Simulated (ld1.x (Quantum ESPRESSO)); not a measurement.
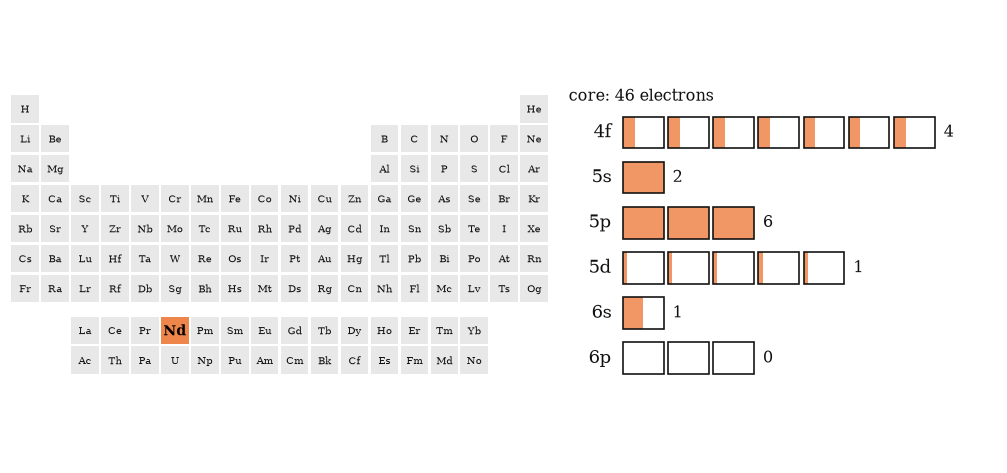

Figure 1. Left, the place of neodymium in the periodic table; right, the valence shells of the reference configuration: a box for each of the 2l + 1 orbitals, shaded by the share of the shell that is filled, with the electron count at the right.

# Run report: Nd, pseudopotential generation (part 1 of 2)

System: neodymium (Nd, Z = 60), core [Kr] 4d10, reference valence 4f4 5s2 5p6 5d1 6s1 6p0, valence charge 14.
Method: TM semilocal potential, PBEsol, scalar-relativistic, made with ld1.x (Quantum ESPRESSO) 7.5.

**Input**
```
 &input
   title='Nd', zed=60., rel=1, dft='PBESOL', iswitch=3,
   config='[Xe] 4f4 5d1 6s1 6p0',
   nld=4, rlderiv=4.10, eminld=-5.0, emaxld=5.0, deld=0.02
 /
 &inputp
   pseudotype=1, tm=.true., lloc=1,
   nlcc=.false.,
   file_pseudopw='Nd.pp', file_wfcaegen='ae.wfc', file_wfcncgen='nc.wfc'
 /
4
5S  1  0   2.00   0.00  2.15  2.15  0.0
5D  3  2   1.00   0.00  3.80  3.80  0.0
4F  4  3   4.00   0.00  1.20  1.20  0.0
5P  2  1   6.00   0.00  2.45  2.45  0.0
 &test
   configts(1)='4f4 5s2 5p6 5d1 6s1 6p0'
 /
```

**Input of the test run**
```
 &input
   title='Nd', zed=60., rel=1, dft='PBESOL', iswitch=2,
   config='[Xe] 4f4 5d1 6s1 6p0'
 /
 &test
   file_pseudo='Nd.pp', nconf=8,
   configts(1)='4f4 5s2 5p6 5d1 6s1 6p0',
   configts(2)='4f4 5s2 5p6 5d0 6s2 6p0',
   configts(3)='4f4 5s2 5p6 5d0 6s1 6p0',
   configts(4)='4f4 5s2 5p6 5d0 6s0 6p0',
   configts(5)='4f4 5s2 5p6 5d0 6s0 6p2',
   configts(6)='4f4 5s2 5p6 5d0 6s1 6p1',
   configts(7)='4f3 5s2 5p6 5d0 6s0 6p0',
   configts(8)='4f4 5s2 5p6 5d1 6s0 6p0'
 /
```

Hardware: 1 CPU thread, shared host.

Run as:
```bash
ld1.x < Nd.in > Nd.out
```

**The program's output**
```
     Program LD1 v.7.5
     --------------------------- All-electron run ----------------------------

     Nd
     scalar relativistic calculation

     atomic number is 60.00
     dft =PBESOL   lsd =0 sic =0 latt =0  beta=0.20 tr2=1.0E-14
     Exchange-correlation= PBESOL
                           (   1   4  10   8   0   0   0)
     mesh =1257 r(mesh) = 100.04854 a.u. xmin = -7.00 dx = 0.01250
     1 Ry =  13.60569312 eV, c = 137.03599908

     n l     nl                  e(Ry)          e(Ha)          e(eV)
     1 0     1S 1( 2.00)     -3188.6331     -1594.3165    -43383.5634
     2 0     2S 1( 2.00)      -515.6967      -257.8483     -7016.4105
     2 1     2P 1( 6.00)      -461.0450      -230.5225     -6272.8362
     3 0     3S 1( 2.00)      -111.8088       -55.9044     -1521.2368
     3 1     3P 1( 6.00)       -94.5760       -47.2880     -1286.7714
     4 0     4S 1( 2.00)       -22.1575       -11.0787      -301.4678
     4 1     4P 1( 6.00)       -16.5122        -8.2561      -224.6598
     3 2     3D 1(10.00)       -70.6586       -35.3293      -961.3591
     5 0     5S 1( 2.00)        -2.8888        -1.4444       -39.3041
     5 1     5P 1( 6.00)        -1.5425        -0.7713       -20.9870
     4 2     4D 1(10.00)        -8.4899        -4.2450      -115.5111
     4 3     4F 1( 4.00)        -0.0520        -0.0260        -0.7079
     5 2     5D 1( 1.00)        -0.0946        -0.0473        -1.2869
     6 0     6S 1( 1.00)        -0.2282        -0.1141        -3.1046
     6 1     6P 1( 0.00)        -0.0747        -0.0374        -1.0168

     final scf error:  8.9E-16 reached in  34 iterations

     Etot =  -19240.814563 Ry,   -9620.407282 Ha, -261784.618382 eV

     Ekin =   20477.904129 Ry,   10238.952064 Ha,  278616.079375 eV
     Encl =  -46743.899223 Ry,  -23371.949612 Ha, -635983.148204 eV
     Eh   =    7462.453679 Ry,    3731.226839 Ha,  101531.854700 eV
     Exc  =    -437.273147 Ry,    -218.636574 Ha,   -5949.404253 eV

     normalization and overlap integrals

     s(1S/1S) =  1.000000  <r> =   0.0236  <r2> =    0.0008  r(max) =   0.0151
     s(2S/2S) =  1.000000  <r> =   0.1010  <r2> =    0.0120  r(max) =   0.0857
     s(2P/2P) =  1.000000  <r> =   0.0888  <r2> =    0.0096  r(max) =   0.0693
     s(3S/3S) =  1.000000  <r> =   0.2664  <r2> =    0.0811  r(max) =   0.2449
     s(3P/3P) =  1.000000  <r> =   0.2646  <r2> =    0.0811  r(max) =   0.2389
     s(4S/4S) =  1.000000  <r> =   0.6074  <r2> =    0.4163  r(max) =   0.5659
     s(4P/4P) =  1.000000  <r> =   0.6432  <r2> =    0.4705  r(max) =   0.5875
     s(3D/3D) =  1.000000  <r> =   0.2418  <r2> =    0.0688  r(max) =   0.1956
     s(5S/5S) =  1.000000  <r> =   1.4748  <r2> =    2.4492  r(max) =   1.3240
     s(5P/5P) =  1.000000  <r> =   1.7378  <r2> =    3.4395  r(max) =   1.5003
     s(4D/4D) =  1.000000  <r> =   0.7070  <r2> =    0.5803  r(max) =   0.6176
     s(4F/4F) =  1.000003  <r> =   1.1568  <r2> =    2.0149  r(max) =   0.6657
     s(5D/5D) =  1.000000  <r> =   3.6471  <r2> =   17.0047  r(max) =   2.2948
     s(6S/6S) =  1.000000  <r> =   4.5839  <r2> =   23.9411  r(max) =   3.8793
     s(6P/6P) =  1.000000  <r> =   6.5388  <r2> =   49.4419  r(max) =   5.3024

     ------------------------ End of All-electron run ------------------------

     --------------------- Generating NC pseudopotential ---------------------

      Generating local pot.: lloc=1, matching radius rcloc =   2.4500

      Wfc   5S  rcut= 2.129  Using Troullier-Martins method

      Wfc   5D  rcut= 3.784  Using Troullier-Martins method

      Wfc   4F  rcut= 1.198  Using Troullier-Martins method

     ------------------- End of pseudopotential generation -------------------

     --------------------------- All-electron run ----------------------------

     Nd
     scalar relativistic calculation

     atomic number is 60.00
     dft =PBESOL   lsd =0 sic =0 latt =0  beta=0.20 tr2=1.0E-14
     Exchange-correlation= PBESOL
                           (   1   4  10   8   0   0   0)
     mesh =1257 r(mesh) = 100.04854 a.u. xmin = -7.00 dx = 0.01250
     1 Ry =  13.60569312 eV, c = 137.03599908

     n l     nl                  e(Ry)          e(Ha)          e(eV)
     1 0     1S 1( 2.00)     -3188.6331     -1594.3165    -43383.5634
     2 0     2S 1( 2.00)      -515.6967      -257.8483     -7016.4105
     2 1     2P 1( 6.00)      -461.0450      -230.5225     -6272.8362
     3 0     3S 1( 2.00)      -111.8088       -55.9044     -1521.2368
     3 1     3P 1( 6.00)       -94.5760       -47.2880     -1286.7714
     4 0     4S 1( 2.00)       -22.1575       -11.0787      -301.4678
     4 1     4P 1( 6.00)       -16.5122        -8.2561      -224.6598
     3 2     3D 1(10.00)       -70.6586       -35.3293      -961.3591
     5 0     5S 1( 2.00)        -2.8888        -1.4444       -39.3041
     5 1     5P 1( 6.00)        -1.5425        -0.7713       -20.9870
     4 2     4D 1(10.00)        -8.4899        -4.2450      -115.5111
     4 3     4F 1( 4.00)        -0.0520        -0.0260        -0.7079
     5 2     5D 1( 1.00)        -0.0946        -0.0473        -1.2869
     6 0     6S 1( 1.00)        -0.2282        -0.1141        -3.1046
     6 1     6P 1( 0.00)        -0.0747        -0.0374        -1.0168

     final scf error:  8.9E-16 reached in  34 iterations

     Etot =  -19240.814563 Ry,   -9620.407282 Ha, -261784.618382 eV

     Ekin =   20477.904129 Ry,   10238.952064 Ha,  278616.079375 eV
     Encl =  -46743.899223 Ry,  -23371.949612 Ha, -635983.148204 eV
     Eh   =    7462.453679 Ry,    3731.226839 Ha,  101531.854700 eV
     Exc  =    -437.273147 Ry,    -218.636574 Ha,   -5949.404253 eV

     normalization and overlap integrals

     s(1S/1S) =  1.000000  <r> =   0.0236  <r2> =    0.0008  r(max) =   0.0151
     s(2S/2S) =  1.000000  <r> =   0.1010  <r2> =    0.0120  r(max) =   0.0857
     s(2P/2P) =  1.000000  <r> =   0.0888  <r2> =    0.0096  r(max) =   0.0693
     s(3S/3S) =  1.000000  <r> =   0.2664  <r2> =    0.0811  r(max) =   0.2449
     s(3P/3P) =  1.000000  <r> =   0.2646  <r2> =    0.0811  r(max) =   0.2389
     s(4S/4S) =  1.000000  <r> =   0.6074  <r2> =    0.4163  r(max) =   0.5659
     s(4P/4P) =  1.000000  <r> =   0.6432  <r2> =    0.4705  r(max) =   0.5875
     s(3D/3D) =  1.000000  <r> =   0.2418  <r2> =    0.0688  r(max) =   0.1956
     s(5S/5S) =  1.000000  <r> =   1.4748  <r2> =    2.4492  r(max) =   1.3240
     s(5P/5P) =  1.000000  <r> =   1.7378  <r2> =    3.4395  r(max) =   1.5003
     s(4D/4D) =  1.000000  <r> =   0.7070  <r2> =    0.5803  r(max) =   0.6176
     s(4F/4F) =  1.000003  <r> =   1.1568  <r2> =    2.0149  r(max) =   0.6657
     s(5D/5D) =  1.000000  <r> =   3.6471  <r2> =   17.0047  r(max) =   2.2948
     s(6S/6S) =  1.000000  <r> =   4.5839  <r2> =   23.9411  r(max) =   3.8793
     s(6P/6P) =  1.000000  <r> =   6.5388  <r2> =   49.4419  r(max) =   5.3024

     ------------------------ End of All-electron run ------------------------

     Computing logarithmic derivative in   4.10385
     Message from routine run_pseudo:
     Warning: convergence not achieved

       Warning: n=3, l=1 expected 1 nodes, found 0
       Setting wfc to zero for this iteration
       (This warning will only be printed once per wavefunction)

     Computing logarithmic derivative in   4.10385
     Computing the partial wave expansion
     R is outside the sphere for l=    0 j= 0.00
       no projector for channel:   1
     R is outside the sphere for l=    2 j= 0.00
     R is outside the sphere for l=    3 j= 0.00

     ---------------------- Testing the pseudopotential ----------------------

     Nd
     scalar relativistic calculation

     atomic number is 60.00   valence charge is 14.00
     dft =PBESOL   lsd =0 sic =0 latt =0  beta=0.20 tr2=1.0E-14
     mesh =1257 r(mesh) = 100.04854 xmin = -7.00 dx = 0.01250

     n l     nl             e AE (Ry)        e PS (Ry)    De AE-PS (Ry)
     4 3     4F   1( 4.00)       -0.05203       -0.05199       -0.00003
     1 0     5S   1( 2.00)       -2.88880       -2.88880        0.00000
     2 1     5P   1( 6.00)       -1.54251       -1.54252        0.00000
     3 2     5D   1( 1.00)       -0.09459       -0.09459       -0.00000
     2 0     6S   1( 1.00)       -0.22818       -0.25593        0.02775  !
     3 1     6P   1( 0.00)       -0.07473       -0.07473        0.00000

     eps = 1.5E-12  iter =201

     Etot =  -19240.814563 Ry,   -9620.407282 Ha, -261784.618382 eV
     Etotps =  -114.259372 Ry,     -57.129686 Ha,   -1554.577946 eV

     Ekin =     105.216860 Ry,      52.608430 Ha,    1431.548313 eV
     Encl =    -235.902669 Ry,    -117.951335 Ha,   -3209.619327 eV
     Ehrt =     102.897707 Ry,      51.448854 Ha,    1399.994628 eV
     Ecxc =     -13.782642 Ry,      -6.891321 Ha,    -187.522398 eV
     Epseu=     -72.688628 Ry,     -36.344314 Ha,    -988.979162 eV

     ---------------------- End of pseudopotential test ----------------------
```

**Output of the test run (extracts)**
```
     ---------------------- Testing the pseudopotential ----------------------

     Nd
     scalar relativistic calculation

     atomic number is 60.00   valence charge is 14.00
     dft =PBESOL   lsd =0 sic =0 latt =0  beta=0.20 tr2=1.0E-14
     mesh =1257 r(mesh) = 100.04854 xmin = -7.00 dx = 0.01250

     n l     nl             e AE (Ry)        e PS (Ry)    De AE-PS (Ry)
     4 3     4F   1( 4.00)       -0.05203       -0.05199       -0.00003
     1 0     5S   1( 2.00)       -2.88880       -2.88880        0.00000
     2 1     5P   1( 6.00)       -1.54251       -1.54252        0.00000
     3 2     5D   1( 1.00)       -0.09459       -0.09459       -0.00000
     2 0     6S   1( 1.00)       -0.22818       -0.25593        0.02775  !
     3 1     6P   1( 0.00)       -0.07473       -0.07473        0.00000

     eps = 3.0E-12  iter =201

     Etot =  -19240.814563 Ry,   -9620.407282 Ha, -261784.618382 eV
     Etotps =  -114.259372 Ry,     -57.129686 Ha,   -1554.577946 eV

     Ekin =     105.165102 Ry,      52.582551 Ha,    1430.844108 eV
     Encl =    -235.902669 Ry,    -117.951335 Ha,   -3209.619328 eV
     Ehrt =     102.897707 Ry,      51.448854 Ha,    1399.994628 eV
     Ecxc =     -13.782642 Ry,      -6.891321 Ha,    -187.522398 eV
     Epseu=     -72.636870 Ry,     -36.318435 Ha,    -988.274957 eV

     ---------------------- End of pseudopotential test ----------------------

     ---------------------- Testing the pseudopotential ----------------------

     Nd
     scalar relativistic calculation

     atomic number is 60.00   valence charge is 14.00
     dft =PBESOL   lsd =0 sic =0 latt =0  beta=0.20 tr2=1.0E-14
     mesh =1257 r(mesh) = 100.04854 xmin = -7.00 dx = 0.01250

     n l     nl             e AE (Ry)        e PS (Ry)    De AE-PS (Ry)
     4 3     4F   1( 4.00)       -0.13127       -0.09907       -0.03221  !
     1 0     5S   1( 2.00)       -2.97586       -2.94858       -0.02728  !
     2 1     5P   1( 6.00)       -1.62408       -1.60068       -0.02340  !
     3 2     5D   1( 0.00)       -0.14202       -0.12869       -0.01332  !
     2 0     6S   1( 2.00)       -0.25871       -0.27983        0.02112  !
     3 1     6P   1( 0.00)       -0.08940       -0.08940        0.00000

     eps = 1.3E-12  iter =201

     Etot =  -19240.940559 Ry,   -9620.470279 Ha, -261786.332642 eV
     Etotps =  -114.416157 Ry,     -57.208079 Ha,   -1556.711121 eV
     dEtot_ae =      -0.125996 Ry
     dEtot_ps =      -0.156785 Ry,   Delta E=       0.030790 Ry

     Ekin =     104.762885 Ry,      52.381443 Ha,    1425.371667 eV
     Encl =    -234.970677 Ry,    -117.485339 Ha,   -3196.938925 eV
     Ehrt =     102.165862 Ry,      51.082931 Ha,    1390.037368 eV
     Ecxc =     -13.704549 Ry,      -6.852275 Ha,    -186.459894 eV
     Epseu=     -72.669678 Ry,     -36.334839 Ha,    -988.721338 eV

     ---------------------- End of pseudopotential test ----------------------

     ---------------------- Testing the pseudopotential ----------------------

     Nd
     scalar relativistic calculation

     atomic number is 60.00   valence charge is 14.00
     dft =PBESOL   lsd =0 sic =0 latt =0  beta=0.20 tr2=1.0E-14
     mesh =1257 r(mesh) = 100.04854 xmin = -7.00 dx = 0.01250

     n l     nl             e AE (Ry)        e PS (Ry)    De AE-PS (Ry)
     4 3     4F   1( 4.00)       -0.56565       -0.55555       -0.01010  !
     1 0     5S   1( 2.00)       -3.41579       -3.40933       -0.00646  !
     2 1     5P   1( 6.00)       -2.06296       -2.05952       -0.00344
     3 2     5D   1( 0.00)       -0.53851       -0.53749       -0.00102
     2 0     6S   1( 1.00)       -0.60250       -0.64394        0.04144  !
     3 1     6P   1( 0.00)       -0.38282       -0.38282        0.00000

     eps = 2.1E-13  iter =201

     Etot =  -19240.513031 Ry,   -9620.256516 Ha, -261780.515835 eV
     Etotps =  -113.958092 Ry,     -56.979046 Ha,   -1550.478829 eV
     dEtot_ae =       0.301532 Ry
     dEtot_ps =       0.301280 Ry,   Delta E=       0.000252 Ry

     Ekin =     105.468946 Ry,      52.734473 Ha,    1434.978116 eV
     Encl =    -228.515344 Ry,    -114.257672 Ha,   -3109.109639 eV
     Ehrt =      96.029413 Ry,      48.014706 Ha,    1306.546719 eV
     Ecxc =     -13.420508 Ry,      -6.710254 Ha,    -182.595314 eV
     Epseu=     -73.520599 Ry,     -36.760300 Ha,   -1000.298711 eV

     ---------------------- End of pseudopotential test ----------------------

     ---------------------- Testing the pseudopotential ----------------------

     Nd
     scalar relativistic calculation

     atomic number is 60.00   valence charge is 14.00
     dft =PBESOL   lsd =0 sic =0 latt =0  beta=0.20 tr2=1.0E-14
     mesh =1257 r(mesh) = 100.04854 xmin = -7.00 dx = 0.01250

     n l     nl             e AE (Ry)        e PS (Ry)    De AE-PS (Ry)
     4 3     4F   1( 4.00)       -1.07310       -1.10320        0.03010  !
     1 0     5S   1( 2.00)       -3.92943       -3.95778        0.02835  !
     2 1     5P   1( 6.00)       -2.57216       -2.60040        0.02824  !
     3 2     5D   1( 0.00)       -0.99284       -1.01376        0.02092  !
     2 0     6S   1( 0.00)       -0.97246       -1.05054        0.07808  !
     3 1     6P   1( 0.00)       -0.69662       -0.20899       -0.48764  !

     eps = 4.6E-11  iter =201

     Etot =  -19239.727324 Ry,   -9619.863662 Ha, -261769.825735 eV
     Etotps =  -113.114135 Ry,     -56.557068 Ha,   -1538.996211 eV
     dEtot_ae =       1.087239 Ry
     dEtot_ps =       1.145236 Ry,   Delta E=      -0.057997 Ry

     Ekin =     106.275395 Ry,      53.137698 Ha,    1445.950413 eV
     Encl =    -220.786858 Ry,    -110.393429 Ha,   -3003.958240 eV
     Ehrt =      89.198377 Ry,      44.599188 Ha,    1213.605744 eV
     Ecxc =     -13.109580 Ry,      -6.554790 Ha,    -178.364929 eV
     Epseu=     -74.691469 Ry,     -37.345734 Ha,   -1016.229200 eV

     ---------------------- End of pseudopotential test ----------------------

     ---------------------- Testing the pseudopotential ----------------------

     Nd
     scalar relativistic calculation

     atomic number is 60.00   valence charge is 14.00
     dft =PBESOL   lsd =0 sic =0 latt =0  beta=0.20 tr2=1.0E-14
     mesh =1257 r(mesh) = 100.04854 xmin = -7.00 dx = 0.01250

     n l     nl             e AE (Ry)        e PS (Ry)    De AE-PS (Ry)
     4 3     4F   1( 4.00)       -0.29981       -1.10320        0.80339  !
     1 0     5S   1( 2.00)       -3.15204       -3.95778        0.80575  !
     2 1     5P   1( 6.00)       -1.79759       -2.60040        0.80281  !
     3 2     5D   1( 0.00)       -0.26928       -0.35007        0.08079  !
     2 0     6S   1( 0.00)       -0.34653       -0.24692       -0.09961  !
     3 1     6P   1( 2.00)       -0.16321       -0.05882       -0.10439  !

     eps = 1.9E-11  iter =201

     Etot =  -19240.588368 Ry,   -9620.294184 Ha, -261781.540844 eV
     Etotps =  -113.231771 Ry,     -56.615885 Ha,   -1540.596725 eV
     dEtot_ae =       0.226195 Ry
     dEtot_ps =       1.027601 Ry,   Delta E=      -0.801406 Ry

     Ekin =     106.157760 Ry,      53.078880 Ha,    1444.349898 eV
     Encl =    -220.786858 Ry,    -110.393429 Ha,   -3003.958240 eV
     Ehrt =      89.198377 Ry,      44.599188 Ha,    1213.605744 eV
     Ecxc =     -13.109580 Ry,      -6.554790 Ha,    -178.364929 eV
     Epseu=     -74.691469 Ry,     -37.345734 Ha,   -1016.229200 eV

     ---------------------- End of pseudopotential test ----------------------

     ---------------------- Testing the pseudopotential ----------------------

     Nd
     scalar relativistic calculation

     atomic number is 60.00   valence charge is 14.00
     dft =PBESOL   lsd =0 sic =0 latt =0  beta=0.20 tr2=1.0E-14
     mesh =1257 r(mesh) = 100.04854 xmin = -7.00 dx = 0.01250

     n l     nl             e AE (Ry)        e PS (Ry)    De AE-PS (Ry)
     4 3     4F   1( 4.00)       -0.21861       -0.91745        0.69884  !
     1 0     5S   1( 2.00)       -3.06717       -3.77296        0.70579  !
     2 1     5P   1( 6.00)       -1.71429       -2.41693        0.70264  !
     3 2     5D   1( 0.00)       -0.20897       -0.27166        0.06269  !
     2 0     6S   1( 1.00)       -0.30684       -0.07102       -0.23582  !
     3 1     6P   1( 1.00)       -0.13074       -0.03922       -0.09152  !

     eps = 2.0E-11  iter =201

     Etot =  -19240.767931 Ry,   -9620.383965 Ha, -261783.983914 eV
     Etotps =  -113.266270 Ry,     -56.633135 Ha,   -1541.066117 eV
     dEtot_ae =       0.046633 Ry
     dEtot_ps =       0.993101 Ry,   Delta E=      -0.946469 Ry

     Ekin =     106.356523 Ry,      53.178262 Ha,    1447.054216 eV
     Encl =    -223.389439 Ry,    -111.694719 Ha,   -3039.368152 eV
     Ehrt =      91.482005 Ry,      45.741002 Ha,    1244.676083 eV
     Ecxc =     -13.202165 Ry,      -6.601082 Ha,    -179.624604 eV
     Epseu=     -74.513195 Ry,     -37.256597 Ha,   -1013.803660 eV

     ---------------------- End of pseudopotential test ----------------------
```

(Continued in part 2.) Outcome of the run: generated; the pseudo-atom misses its reference levels by up to 0.38 eV (6s, which has no pseudo-wave of its own); ld1.x warns of wrong node counts.

The calculation behind this took 9.8 s of wall time on one thread (processor not recorded).
